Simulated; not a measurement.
## Electronic structure of CH6OSi in real space

```xyz
9

Si   -0.0119   -0.0068    0.0315
O     0.0771   -0.2923    1.6649
C    -1.0938   -0.3763    2.4636
H    -1.7505   -1.1952    2.1360
H    -0.7868   -0.5707    3.4957
H    -1.6668    0.5619    2.4416
H     1.3821    0.0142   -0.4694
H    -0.6783    1.2968   -0.2594
H    -0.7846   -1.0755   -0.6674
```

Level of theory: RKS B3LYP-D4/6-31G* in the program.

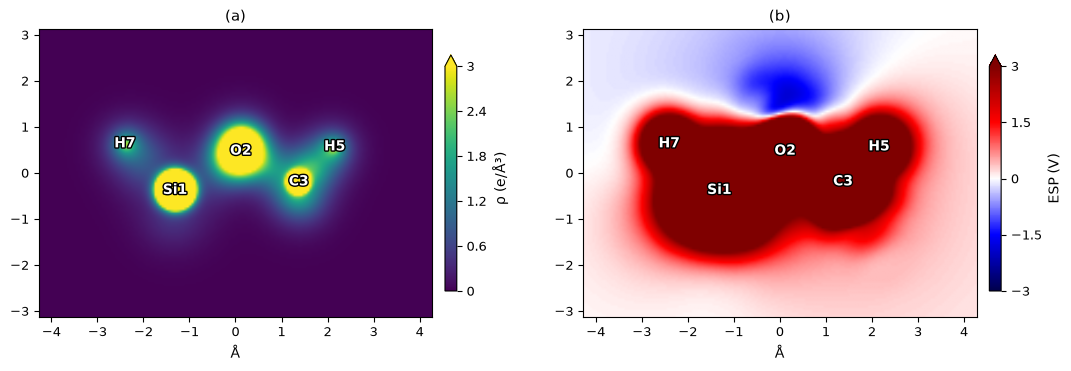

Figure 1. (a) electron density; (b) molecular electrostatic potential on the plane of atoms O2, Si1 and H7.

Q: Describe what can be read from this map.

A:
- Atoms in the plane: Si, O, C and H.
- C–O (1.42 Å): ρ is about 2 e/Å³ halfway, with its minimum of 1.7 e/Å³ about 0.5 Å from C.
- Si–O (1.66 Å): the density is about 1.1 e/Å³ at the midpoint.
- C–H (1.09 Å): ρ at the midpoint is about 2 e/Å³.
- Si–H (1.48 Å): ρ is about 0.8 e/Å³ halfway.
- In this plane, outside the dense part of the molecule, the potential is most negative (−1.8 V) near O2.

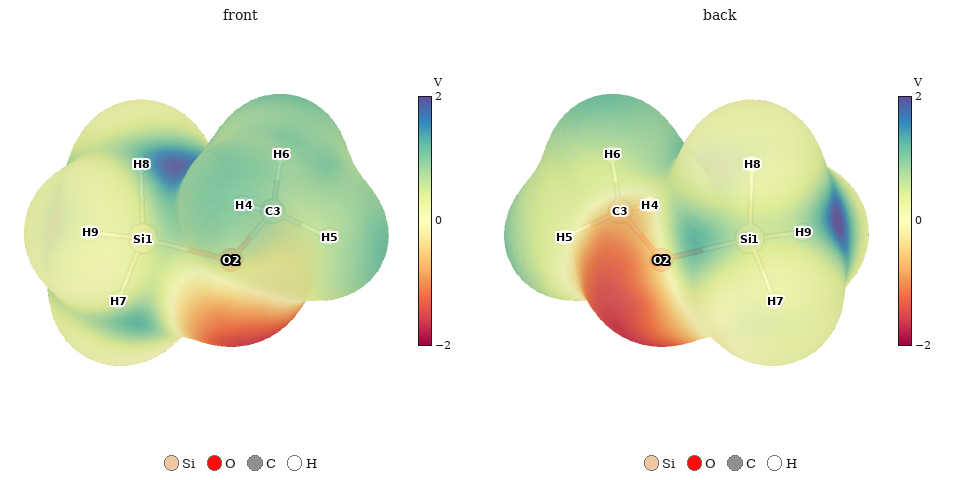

Figure 2. The molecular electrostatic potential painted on the density surface at 0.004 e/bohr³, seen from the front and from behind; red is negative and blue positive.

Q: Which sites attract a positive test charge, and which a negative one?

A: A positive charge is drawn to the negative regions and a negative charge to the positive ones. The most negative region (about −1.6 V) lies over O2, the most positive (about +1.9 V) over Si1. O2 is a likely acceptor of a hydrogen bond.

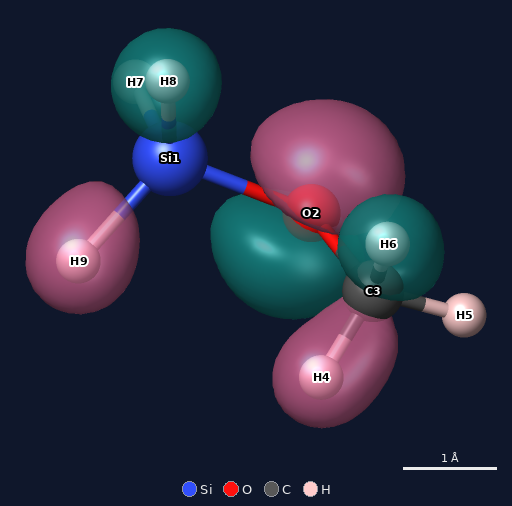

Figure 3. The HOMO at ±0.15 Å⁻³ᐟ² (teal and pink are the two phases), seen at an oblique angle.

Q: Describe this orbital and give its energy.

A: Its weight (Hirshfeld) is mainly on O2 (about 55 %), C3 (about 10 %), H8 (about 5 %) and H9 (about 5 %). Its energy is −7.66 eV.

The B3LYP-D4/6-31G* relaxation behind this (9 atoms in its input) took 29 s of wall time on one thread of Arm Neoverse V1, with a peak memory of 0.13 GiB. Launch command: `dft run input.yaml --threads 1 --pin off --max-ram 2048MiB --backend cpu --events-out ev --progress --plain --runs-dir out`. The host was shared with other jobs. The program was a development build.
